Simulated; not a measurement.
**Geometry relaxation of GaPN (part 1 of 2)**

System: GaPN (slab, 3 atoms in the cell).
Method: DFT PBE+D3(BJ), scalar-relativistic, plane waves, PAW, PAW set soft_1, spin-polarised.

The input holds or restrains some coordinates. Forces given for the steps count only the free coordinates. Figures and captions count atoms from 1; the log counts them from 0 in places.

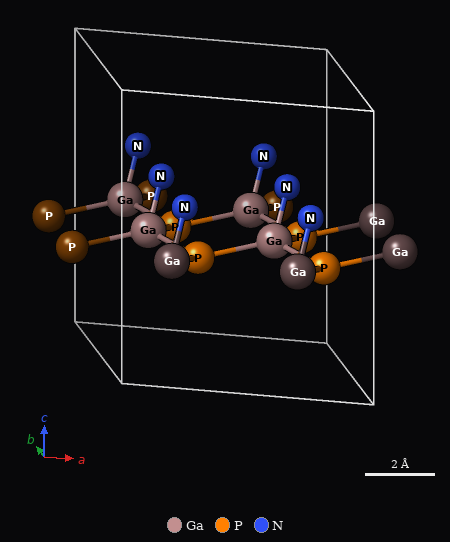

Figure 1. The structure as given in the input (ball-and-stick view of the 2 × 2 repeat of the cell, with the vacuum cut short, seen slightly off an axis; neighbours outside the cell are drawn fainter). An atom can appear more than once, as a periodic image.

## Input file
```yaml
crystal:
  lattice:
    - [3.8812079347, 0.0, 0.0]
    - [-1.9406039674, 3.3612246689, 0.0]
    - [0.0, 0.0, 15.8968054313]
  atoms:
    - { symbol: Ga, position: [0.3333333333, 0.6666666667, 0.2765842137] }
    - { symbol: P, position: [0.6666666667, 0.3333333333, 0.2516228822] }
    - { symbol: "N", position: [0.5, 1.0, 0.3618919502], spin: 3.0 }
basis:
  ecutwfc: 420
kpoints:
  mp_grid: { grid: [9, 9, 1] }
hamiltonian:
  xc: pbe
  pseudopotentials: { kind: paw, paw: { folder: soft_1 } }
  dispersion: d3bj
scf:
  occupations: { method: gaussian, width: 0.05 }
output:
  forces: true
  eigenvalues: true
  populations: true
  write_density: true
  write_potential: true
  elf: true
  volumetric_format: npy
magnetization:
  spin_polarized: true
relax:
  adjacent_minimum: "off"
  f_tol: 0.025
  max_steps: 16
  constraints: [{ sites: [0, 1] }, { sites: [2], fix: xy }]
efield:
  axis: 3
  dipole_correction: true
  ramp_width: 0.04
```

Launched with:
```bash
dft run input.yaml --threads 1 --pin off --max-ram 3072MiB --backend cpu --events-out ev --progress --plain --runs-dir out
```

## What the program printed
```
Engine: dft, aarch64-unknown-linux-gnu
Pseudopotentials: kind: paw
Pseudopotential: Ga, paw, valence charge 13, recommended cutoff 420 eV (normal), [file]
Pseudopotential: P, paw, valence charge 5, recommended cutoff 420 eV (normal), [file]
Pseudopotential: N, paw, valence charge 5, recommended cutoff 420 eV (normal), [file]
Functional definition: PBE
  parameter kappa = 0.804
  parameter beta = 0.06672455060314922
  exchange = pbe_x(kappa = kappa, mu = beta*pi^2/3)
  correlation = pbe_c(beta = beta)
Crystal: 3 atoms, lattice volume = 207.384 Å³
Basis set: ecut = 420 eV, 4097 PW (Γ), exchange–correlation on 54×54×216 points (8 copies of the dense FFT grid, shifted against one another)
Bands: 17, of which v1, the nominal top of the filled ones, is band 12 counted from 1 (11 counted from 0)
Symmetry: 2 space group operations
k-points: 25 of 81 (time reversal used)
Non-local potential: Ga, projectors of the file, l = 0: 2, l = 1: 2, l = 2: 3, l = 3: 1
Non-local potential: P, projectors of the file, l = 0: 2, l = 1: 2, l = 2: 1
Non-local potential: N, projectors of the file, l = 0: 2, l = 1: 2, l = 2: 1
PAW form: soft (Blöchl's): semilocal exchange-correlation on the pseudo side does not see the compensation charge
PAW one-centre angular grid: Ga, 590 points (default); XC on 64 Gauss nodes
PAW one-centre angular grid: P, 110 points (default); XC on 64 Gauss nodes
PAW one-centre angular grid: N, 110 points (default); XC on 64 Gauss nodes
Initial density: superposition of atomic densities (neutral atoms: chi_scale 0, normalization atom)
Starting moments: Σ|m| = 3 μB on 1 of 3 sites
Initial wavefunctions: pseudopotential atomic-orbital guess
Functional: x = pbe(κ = 0.804, μ = 0.2195149727645171), c = pbe(β = 0.06672455060314922)
SCF iter   1: F=—  HF=-4919.138427 eV  |F-HF|=—  |Δ(HF+E_count)|=         —  Δρ=4.72e-2 (↑1.93e-2 ↓4.72e-2)  dr2=5.55e0  dr2_m=1.69e0  M=1.000 μB ∫|m|=1.475 μB  β_m=0.30  ethr=3.10e-3  p=-0.000 e·Å  D=-3.95e-6 V/Å  ΔV_dip=0.00 eV  dr2_dipole=5.89e-1  V_vac-E_F(+/−)=6.99/6.99 eV  ⟨swp⟩=8.9  Hψ=6220  notcnv=0
efield: sawtooth ramp at fractional position 0.7868 (placed from the atoms, in the widest stretch of the axis that holds none; the zero of the levels goes with the place), width 0.0400; the density the first Hamiltonian is built on has a dipole p = -0.000 e·Å; the dipole correction subtracts the counter field D = -3.95e-6 V/Å, which shifts the + side's vacuum level by +0.00 eV against the − side's; the planar-averaged density in the ramp window peaks in size at 5.4e-6 e/Å³
preconditioner: auto → LDOS  [metal: Δε(μ)=0.010 eV  Ē_g=14.285 eV  σ=0.050 eV  W_gap=0.11  n_scr=14 (ndim 8)  ℏωp=12.4 eV  f_vac=0.663  D(μ)=2.10/eV (n_scr^D=6)]
spin=Collinear: LDOS preconditioning applied to the charge; magnetization (m = ρ↑ − ρ↓) channel mixes plain (no charge-response kernel on spin).
SCF iter   2: F=—  HF=-4919.573901 eV  |F-HF|=—  |Δ(HF+E_count)|=   4.35e-1  Δρ=3.60e-2 (↑1.34e-2 ↓3.60e-2)  dr2=3.94e0  dr2_m=8.77e-1  M=1.000 μB ∫|m|=1.370 μB  β_m=0.30  ethr=3.10e-3  p=-0.032 e·Å  D=-2.84e-2 V/Å  ΔV_dip=0.45 eV  dr2_dipole=4.63e-1  V_vac-E_F(+/−)=7.17/6.72 eV  ⟨swp⟩=2.5  Hψ=1759  notcnv=0  defer=62  κ⁻¹=1.0e0(r=1)
SCF iter   3: F=—  HF=-4919.277761 eV  |F-HF|=—  |Δ(HF+E_count)|=   2.96e-1  Δρ=1.87e-2 (↑1.71e-2 ↓1.87e-2)  dr2=4.30e-1  dr2_m=4.56e-1  M=1.000 μB ∫|m|=1.338 μB  β_m=0.30  ethr=3.10e-3  p=-0.146 e·Å  D=-1.28e-1 V/Å  ΔV_dip=2.03 eV  dr2_dipole=1.02e-2  V_vac-E_F(+/−)=6.84/4.81 eV  ⟨swp⟩=3.9  Hψ=2636  notcnv=0  defer=64  κ⁻¹=9.2e-3(r=2)
SCF iter   4: F=—  HF=-4919.507911 eV  |F-HF|=—  |Δ(HF+E_count)|=   2.30e-1  Δρ=1.70e-2 (↑7.92e-3 ↓1.70e-2)  dr2=6.20e-1  dr2_m=2.63e-1  M=1.000 μB ∫|m|=1.270 μB  β_m=0.30  ethr=1.87e-3  p=-0.120 e·Å  D=-1.05e-1 V/Å  ΔV_dip=1.66 eV  dr2_dipole=8.45e-2  V_vac-E_F(+/−)=7.05/5.39 eV  ⟨swp⟩=3.6  Hψ=1662  notcnv=0  defer=63  κ⁻¹=5.5e-3(r=3)
SCF iter   5: F=—  HF=-4919.551965 eV  |F-HF|=—  |Δ(HF+E_count)|=   4.41e-2  Δρ=1.17e-2 (↑6.70e-3 ↓1.17e-2)  dr2=2.24e-1  dr2_m=1.50e-1  M=1.000 μB ∫|m|=1.230 μB  β_m=0.30  ethr=1.87e-3  p=-0.143 e·Å  D=-1.25e-1 V/Å  ΔV_dip=1.99 eV  dr2_dipole=3.16e-2  V_vac-E_F(+/−)=7.02/5.04 eV  ⟨swp⟩=2.1  Hψ=1194  notcnv=0  defer=62  κ⁻¹=2.9e-4(r=4)
SCF iter   6: F=—  HF=-4919.587452 eV  |F-HF|=—  |Δ(HF+E_count)|=   3.55e-2  Δρ=7.69e-3 (↑5.99e-3 ↓7.69e-3)  dr2=1.95e-2  dr2_m=8.80e-2  M=1.000 μB ∫|m|=1.203 μB  β_m=0.30  ethr=9.75e-4  p=-0.158 e·Å  D=-1.38e-1 V/Å  ΔV_dip=2.20 eV  dr2_dipole=2.82e-3  V_vac-E_F(+/−)=7.11/4.91 eV  ⟨swp⟩=2.4  Hψ=1150  notcnv=0  defer=63  κ⁻¹=3.7e-5(r=5)
SCF iter   7: F=—  HF=-4919.612787 eV  |F-HF|=—  |Δ(HF+E_count)|=   2.53e-2  Δρ=5.71e-3 (↑5.04e-3 ↓5.71e-3)  dr2=4.09e-3  dr2_m=5.45e-2  M=1.000 μB ∫|m|=1.178 μB  β_m=1.20  ethr=8.46e-5  p=-0.164 e·Å  D=-1.43e-1 V/Å  ΔV_dip=2.27 eV  dr2_dipole=5.34e-4  V_vac-E_F(+/−)=7.16/4.89 eV  ⟨swp⟩=2.1  Hψ=1247  notcnv=0  defer=63
Mixer restart at iter 7: flushing history
spin-set hold released at iteration 7 (site moments contracting): the magnetisation degrees of freedom join the quasi-Newton model from the next iteration; the mixer history was flushed
SCF iter   8: F=—  HF=-4919.647664 eV  |F-HF|=—  |Δ(HF+E_count)|=   3.49e-2  Δρ=1.35e-3 (↑7.09e-4 ↓1.35e-3)  dr2=3.20e-3  dr2_m=1.60e-3  M=1.000 μB ∫|m|=1.108 μB  β_m=0.33  ethr=1.78e-5  p=-0.165 e·Å  D=-1.44e-1 V/Å  ΔV_dip=2.29 eV  dr2_dipole=3.99e-4  V_vac-E_F(+/−)=7.27/4.99 eV  ⟨swp⟩=2.9  Hψ=1740  notcnv=0  defer=63
density mixer auto → msr1: a metal under ldos (density of states about μ 0.66 of a free-electron gas's, 14 screened modes)
SCF iter   9: F=—  HF=-4919.653517 eV  |F-HF|=—  |Δ(HF+E_count)|=   5.85e-3  Δρ=6.51e-4 (↑5.92e-4 ↓6.51e-4)  dr2=9.47e-4  dr2_m=4.96e-4  M=1.000 μB ∫|m|=1.089 μB  β_m=0.67  ethr=1.39e-5  p=-0.167 e·Å  D=-1.46e-1 V/Å  ΔV_dip=2.32 eV  dr2_dipole=9.18e-5  V_vac-E_F(+/−)=7.33/5.01 eV  ⟨swp⟩=2.1  Hψ=1416  notcnv=0  defer=62
SCF iter  10: F=—  HF=-4919.661108 eV  |F-HF|=—  |Δ(HF+E_count)|=   7.59e-3  Δρ=2.70e-4 (↑1.38e-4 ↓2.70e-4)  dr2=1.26e-4  dr2_m=6.90e-5  M=1.000 μB ∫|m|=1.066 μB  β_m=0.71  ethr=4.12e-6  p=-0.169 e·Å  D=-1.48e-1 V/Å  ΔV_dip=2.35 eV  dr2_dipole=1.80e-5  V_vac-E_F(+/−)=7.39/5.04 eV  ⟨swp⟩=2.1  Hψ=1578  notcnv=0  defer=62
SCF iter  11: F=—  HF=-4919.661304 eV  |F-HF|=—  |Δ(HF+E_count)|=   1.96e-4  Δρ=1.11e-4 (↑1.11e-4 ↓8.99e-5)  dr2=6.71e-6  dr2_m=1.87e-5  M=1.000 μB ∫|m|=1.061 μB  β_m=0.85  ethr=5.48e-7  p=-0.170 e·Å  D=-1.49e-1 V/Å  ΔV_dip=2.36 eV  dr2_dipole=9.02e-7  V_vac-E_F(+/−)=7.40/5.03 eV  ⟨swp⟩=2.0  Hψ=1320  notcnv=0  defer=62
SCF iter  12: F=—  HF=-4919.661347 eV  |F-HF|=—  |Δ(HF+E_count)|=   4.35e-5  Δρ=4.13e-5 (↑2.84e-5 ↓4.13e-5)  dr2=4.61e-6  dr2_m=1.63e-6  M=1.000 μB ∫|m|=1.057 μB  β_m=0.78  ethr=2.92e-8  p=-0.170 e·Å  D=-1.49e-1 V/Å  ΔV_dip=2.36 eV  dr2_dipole=2.04e-7  V_vac-E_F(+/−)=7.40/5.04 eV  ⟨swp⟩=22.9  Hψ=10381  notcnv=0
SCF iter  13: F=-4919.661349 eV  HF=-4919.661349 eV  |F-HF|=6.60e-8  |Δ(HF+E_count)|=   1.86e-6  Δρ=1.50e-5 (↑1.09e-5 ↓1.50e-5)  dr2=3.07e-7  dr2_m=2.33e-7  M=1.000 μB ∫|m|=1.057 μB  ethr=2.01e-8  p=-0.170 e·Å  D=-1.49e-1 V/Å  ΔV_dip=2.36 eV  dr2_dipole=8.25e-9  V_vac-E_F(+/−)=7.40/5.04 eV  ⟨swp⟩=15.3  Hψ=8051  notcnv=0
SCF 1 converged in 13 iterations: F = -4919.661349 eV  dr2 = 3.07e-7
  Residual-converged pass: ⟨swp⟩=1.0  Hψ=1051  notcnv=0  max |occ|·‖R‖ = 7.1e-9 eV (tolerance 1.0e-8 eV)  dr2=3.07e-7  dr2_m=2.33e-7  dr2_onsite=2.37e-7  max |Δocc| = 9.0e-12
  greatest PAW one-centre occupation: 0.996 electrons in one spin orbital (limit 2), on the Ga atom at site 0 (counted from 0), in its partial waves of l = 2
relax step   1: F+E_penalty+E_count = -4919.66134908 eV  Δ(F+E_penalty+E_count) = +0.000e0 eV  max|allowed force component| = 6.212e-1 eV/Å  Δτ_max = 0.0000 Å  (13 SCF iters, dr2 threshold 1.56e-5 eV, accepted)
Initial density: handed on by an earlier stage of this run
Starting moments: Σ|m| = 3 μB on 1 of 3 sites; this step starts from the density that it was given
Initial wavefunctions: those handed on with the density
iter 1 solved again at ethr=1.68e-5 eV; its pass at ethr=3.10e-3 eV (dr2=3.86e-3 eV) is discarded
SCF iter   1: F=—  HF=-4919.667244 eV  |F-HF|=—  |Δ(HF+E_count)|=         —  Δρ=1.34e-3 (↑1.06e-3 ↓1.34e-3)  dr2=3.85e-3  dr2_m=1.73e-3  M=1.000 μB ∫|m|=1.061 μB  β_m=1.20  ethr=1.68e-5  p=-0.170 e·Å  D=-1.49e-1 V/Å  ΔV_dip=2.36 eV  dr2_dipole=1.77e-4  V_vac-E_F(+/−)=7.37/5.01 eV  ⟨swp⟩=1.0  Hψ=2992  notcnv=0  defer=65
efield: sawtooth ramp at fractional position 0.7868 (handed on by an earlier solve), width 0.0400; the density the first Hamiltonian is built on has a dipole p = -0.170 e·Å; the dipole correction subtracts the counter field D = -1.49e-1 V/Å, which shifts the + side's vacuum level by +2.36 eV against the − side's; the planar-averaged density in the ramp window peaks in size at 5.5e-6 e/Å³
preconditioner: auto → none  [insulator: Δε(μ)=0.182 eV  Ē_g=14.079 eV  σ=0.050 eV  W_gap=0.99  n_scr=14 (ndim 8)  ℏωp=12.4 eV  f_vac=0.686  D(μ)=0.04/eV (n_scr^D=0)  ε∞_Penn≈1.8]
SCF iter   2: F=—  HF=-4919.669518 eV  |F-HF|=—  |Δ(HF+E_count)|=   2.27e-3  Δρ=5.66e-4 (↑5.42e-4 ↓5.66e-4)  dr2=4.79e-3  dr2_m=3.36e-5  M=1.000 μB ∫|m|=1.060 μB  β_m=1.20  ethr=1.68e-5  p=-0.164 e·Å  D=-1.43e-1 V/Å  ΔV_dip=2.28 eV  dr2_dipole=9.69e-4  V_vac-E_F(+/−)=7.37/5.09 eV  ⟨swp⟩=2.0  Hψ=1332  notcnv=0  defer=65  κ⁻¹=1.0e0(r=1)
density mixer auto → broyden: gapped, with few screened modes (density of states about μ 0.67 of a free-electron gas's, 14 screened modes)
SCF iter   3: F=—  HF=-4919.668935 eV  |F-HF|=—  |Δ(HF+E_count)|=   5.83e-4  Δρ=3.66e-4 (↑3.13e-4 ↓3.66e-4)  dr2=4.53e-4  dr2_m=9.74e-6  M=1.000 μB ∫|m|=1.060 μB  β_m=1.20  ethr=1.68e-5  p=-0.171 e·Å  D=-1.50e-1 V/Å  ΔV_dip=2.38 eV  dr2_dipole=2.37e-5  V_vac-E_F(+/−)=7.40/5.02 eV  ⟨swp⟩=2.0  Hψ=872  notcnv=0  defer=65  κ⁻¹=3.0e-2(r=2)
SCF iter   4: F=—  HF=-4919.668903 eV  |F-HF|=—  |Δ(HF+E_count)|=   3.17e-5  Δρ=2.04e-4 (↑1.98e-4 ↓2.04e-4)  dr2=7.23e-5  dr2_m=6.62e-7  M=1.000 μB ∫|m|=1.060 μB  β_m=1.20  ethr=1.97e-6  p=-0.171 e·Å  D=-1.49e-1 V/Å  ΔV_dip=2.37 eV  dr2_dipole=4.01e-7  V_vac-E_F(+/−)=7.40/5.03 eV  ⟨swp⟩=1.9  Hψ=896  notcnv=0  defer=65  κ⁻¹=2.7e-3(r=3)
SCF iter   5: F=-4919.668924 eV  HF=-4919.668917 eV  |F-HF|=6.97e-6  |Δ(HF+E_count)|=   1.37e-5  Δρ=9.09e-5 (↑9.09e-5 ↓8.70e-5)  dr2=1.27e-5  dr2_m=1.78e-7  M=1.000 μB ∫|m|=1.060 μB  ethr=1.05e-7  p=-0.171 e·Å  D=-1.49e-1 V/Å  ΔV_dip=2.37 eV  dr2_dipole=2.70e-10  V_vac-E_F(+/−)=7.41/5.03 eV  ⟨swp⟩=19.0  Hψ=8639  notcnv=0
SCF 2 converged in 5 iterations: F = -4919.668924 eV  dr2 = 1.27e-5
  Residual-converged pass: ⟨swp⟩=1.0  Hψ=1052  notcnv=0  max |occ|·‖R‖ = 7.0e-9 eV (tolerance 1.0e-8 eV)  dr2=1.27e-5  dr2_m=1.78e-7  dr2_onsite=2.18e-6  max |Δocc| = 5.1e-13
relax step   2: F+E_penalty+E_count = -4919.66892362 eV  Δ(F+E_penalty+E_count) = -7.575e-3 eV  max|allowed force component| = 3.895e-1 eV/Å  Δτ_max = 0.0150 Å  (5 SCF iters, dr2 threshold 2.41e-5 eV, accepted)
SCF iter   1: F=—  HF=-4919.668661 eV  |F-HF|=—  |Δ(HF+E_count)|=         —  Δρ=2.37e-3 (↑1.92e-3 ↓2.37e-3)  dr2=1.19e-2  dr2_m=5.31e-3  M=1.000 μB ∫|m|=1.069 μB  β_m=1.20  ethr=5.28e-4  p=-0.171 e·Å  D=-1.49e-1 V/Å  ΔV_dip=2.37 eV  dr2_dipole=5.47e-4  V_vac-E_F(+/−)=7.36/4.98 eV  ⟨swp⟩=2.4  Hψ=2102  notcnv=0  defer=66
efield: sawtooth ramp at fractional position 0.7868 (handed on by an earlier solve), width 0.0400; the density the first Hamiltonian is built on has a dipole p = -0.171 e·Å; the dipole correction subtracts the counter field D = -1.49e-1 V/Å, which shifts the + side's vacuum level by +2.37 eV against the − side's; the planar-averaged density in the ramp window peaks in size at 4.9e-6 e/Å³
preconditioner: auto → none  [insulator: Δε(μ)=0.213 eV  Ē_g=14.030 eV  σ=0.050 eV  W_gap=1.00  n_scr=14 (ndim 8)  ℏωp=12.4 eV  f_vac=0.684  D(μ)=0.01/eV (n_scr^D=0)  ε∞_Penn≈1.8]
SCF iter   2: F=—  HF=-4919.676009 eV  |F-HF|=—  |Δ(HF+E_count)|=   7.35e-3  Δρ=1.06e-3 (↑1.02e-3 ↓1.06e-3)  dr2=1.58e-2  dr2_m=1.07e-4  M=1.000 μB ∫|m|=1.067 μB  β_m=1.20  ethr=5.19e-5  p=-0.161 e·Å  D=-1.40e-1 V/Å  ΔV_dip=2.23 eV  dr2_dipole=3.16e-3  V_vac-E_F(+/−)=7.35/5.12 eV  ⟨swp⟩=2.1  Hψ=1850  notcnv=0  defer=65  κ⁻¹=1.0e0(r=1)
density mixer auto → broyden: gapped, with few screened modes (density of states about μ 0.63 of a free-electron gas's, 14 screened modes)
SCF iter   3: F=—  HF=-4919.674130 eV  |F-HF|=—  |Δ(HF+E_count)|=   1.88e-3  Δρ=6.85e-4 (↑6.03e-4 ↓6.85e-4)  dr2=1.44e-3  dr2_m=2.80e-5  M=1.000 μB ∫|m|=1.068 μB  β_m=1.20  ethr=5.19e-5  p=-0.173 e·Å  D=-1.51e-1 V/Å  ΔV_dip=2.40 eV  dr2_dipole=7.54e-5  V_vac-E_F(+/−)=7.40/5.00 eV  ⟨swp⟩=2.0  Hψ=1046  notcnv=0  defer=65  κ⁻¹=3.0e-2(r=2)
SCF iter   4: F=—  HF=-4919.674090 eV  |F-HF|=—  |Δ(HF+E_count)|=   3.99e-5  Δρ=3.92e-4 (↑3.85e-4 ↓3.92e-4)  dr2=2.56e-4  dr2_m=2.24e-6  M=1.000 μB ∫|m|=1.068 μB  β_m=1.20  ethr=6.27e-6  p=-0.172 e·Å  D=-1.50e-1 V/Å  ΔV_dip=2.39 eV  dr2_dipole=1.20e-6  V_vac-E_F(+/−)=7.41/5.02 eV  ⟨swp⟩=1.9  Hψ=901  notcnv=0  defer=65  κ⁻¹=2.7e-3(r=3)
SCF iter   5: F=—  HF=-4919.674152 eV  |F-HF|=—  |Δ(HF+E_count)|=   6.24e-5  Δρ=1.65e-4 (↑1.65e-4 ↓1.60e-4)  dr2=4.22e-5  dr2_m=5.82e-7  M=1.000 μB ∫|m|=1.069 μB  β_m=1.20  ethr=1.11e-6  p=-0.173 e·Å  D=-1.51e-1 V/Å  ΔV_dip=2.39 eV  dr2_dipole=3.59e-9  V_vac-E_F(+/−)=7.41/5.02 eV  ⟨swp⟩=1.7  Hψ=937  notcnv=0  defer=65  κ⁻¹=4.8e-4(r=4)
iter 6 did not close the SCF: its close was put off until two iterations running show no level that it waits for move by more than its bar (scf_convergence_deferred on its scf_iter line)
SCF iter   6: F=-4919.674178 eV  HF=-4919.674176 eV  |F-HF|=1.97e-6  |Δ(HF+E_count)|=   2.40e-5  Δρ=4.65e-5 (↑4.60e-5 ↓4.65e-5)  dr2=4.36e-6  dr2_m=5.37e-8  M=1.000 μB ∫|m|=1.069 μB  β_m=1.20  ethr=4.12e-8  p=-0.172 e·Å  D=-1.50e-1 V/Å  ΔV_dip=2.39 eV  dr2_dipole=5.66e-9  V_vac-E_F(+/−)=7.41/5.02 eV  ⟨swp⟩=18.2  Hψ=8689  notcnv=0  κ⁻¹=5.9e-5(r=5)
iter 7 did not close the SCF: its close was put off until two iterations running show no level that it waits for move by more than its bar (scf_convergence_deferred on its scf_iter line)
SCF iter   7: F=-4919.674179 eV  HF=-4919.674178 eV  |F-HF|=2.59e-7  |Δ(HF+E_count)|=   2.31e-6  Δρ=1.51e-5 (↑1.51e-5 ↓1.47e-5)  dr2=4.61e-7  dr2_m=1.25e-8  M=1.000 μB ∫|m|=1.069 μB  β_m=1.20  ethr=1.90e-8  p=-0.172 e·Å  D=-1.50e-1 V/Å  ΔV_dip=2.39 eV  dr2_dipole=1.14e-8  V_vac-E_F(+/−)=7.41/5.02 eV  ⟨swp⟩=11.1  Hψ=6790  notcnv=0  κ⁻¹=9.4e-6(r=6)
SCF iter   8: F=-4919.674179 eV  HF=-4919.674179 eV  |F-HF|=3.37e-8  |Δ(HF+E_count)|=   2.91e-7  Δρ=5.03e-6 (↑5.03e-6 ↓4.95e-6)  dr2=5.87e-8  dr2_m=7.27e-10  M=1.000 μB ∫|m|=1.069 μB  ethr=2.01e-9  p=-0.172 e·Å  D=-1.50e-1 V/Å  ΔV_dip=2.39 eV  dr2_dipole=2.95e-11  V_vac-E_F(+/−)=7.41/5.02 eV  ⟨swp⟩=9.9  Hψ=6224  notcnv=0
SCF 3 converged in 8 iterations: F = -4919.674179 eV  dr2 = 5.87e-8
relax step   3: F+E_penalty+E_count = -4919.67417871 eV  Δ(F+E_penalty+E_count) = -5.255e-3 eV  max|allowed force component| = 6.555e-3 eV/Å  Δτ_max = 0.0266 Å  (8 SCF iters, dr2 threshold 9.48e-6 eV, accepted)
iter 1 solved again at ethr=2.55e-10 eV; its pass at ethr=3.10e-3 eV (dr2=5.87e-8 eV) is discarded
SCF iter   1: F=—  HF=-4919.674179 eV  |F-HF|=—  |Δ(HF+E_count)|=         —  Δρ=5.03e-6 (↑5.03e-6 ↓4.95e-6)  dr2=5.87e-8  dr2_m=7.27e-10  M=1.000 μB ∫|m|=1.069 μB  β_m=1.20  ethr=2.55e-10  p=-0.172 e·Å  D=-1.50e-1 V/Å  ΔV_dip=2.39 eV  dr2_dipole=2.87e-11  V_vac-E_F(+/−)=7.41/5.02 eV  ⟨swp⟩=1.0  Hψ=2900  notcnv=0
efield: sawtooth ramp at fractional position 0.7868 (handed on by an earlier solve), width 0.0400; the density the first Hamiltonian is built on has a dipole p = -0.172 e·Å; the dipole correction subtracts the counter field D = -1.50e-1 V/Å, which shifts the + side's vacuum level by +2.39 eV against the − side's; the planar-averaged density in the ramp window peaks in size at 4.8e-6 e/Å³
preconditioner: auto → none  [insulator: Δε(μ)=0.229 eV  Ē_g=14.034 eV  σ=0.050 eV  W_gap=1.00  n_scr=14 (ndim 8)  ℏωp=12.4 eV  f_vac=0.684  D(μ)=0.00/eV (n_scr^D=0)  ε∞_Penn≈1.8]
SCF iter   2: F=-4919.674179 eV  HF=-4919.674179 eV  |F-HF|=1.85e-8  |Δ(HF+E_count)|=   1.87e-8  Δρ=3.38e-6 (↑3.38e-6 ↓3.38e-6)  dr2=2.51e-8  dr2_m=2.96e-11  M=1.000 μB ∫|m|=1.069 μB  ethr=2.55e-10  p=-0.172 e·Å  D=-1.50e-1 V/Å  ΔV_dip=2.39 eV  dr2_dipole=1.85e-12  V_vac-E_F(+/−)=7.41/5.02 eV  ⟨swp⟩=9.2  Hψ=5144  notcnv=0
SCF 4 converged in 2 iterations: F = -4919.674179 eV  dr2 = 2.51e-8
relax step   4: F+E_penalty+E_count = -4919.67417871 eV  Δ(F+E_penalty+E_count) = -3.528e-9 eV  max|allowed force component| = 6.608e-3 eV/Å  Δτ_max = 0.0000 Å  (2 SCF iters, accepted)
```

Timing: the PBE+D3(BJ) relaxation behind this (3 atoms in its input) needed 75 s of wall time on one thread of Arm Neoverse V2, with a peak memory of 0.5 GiB. The host was shared with other jobs. The program was a development build.
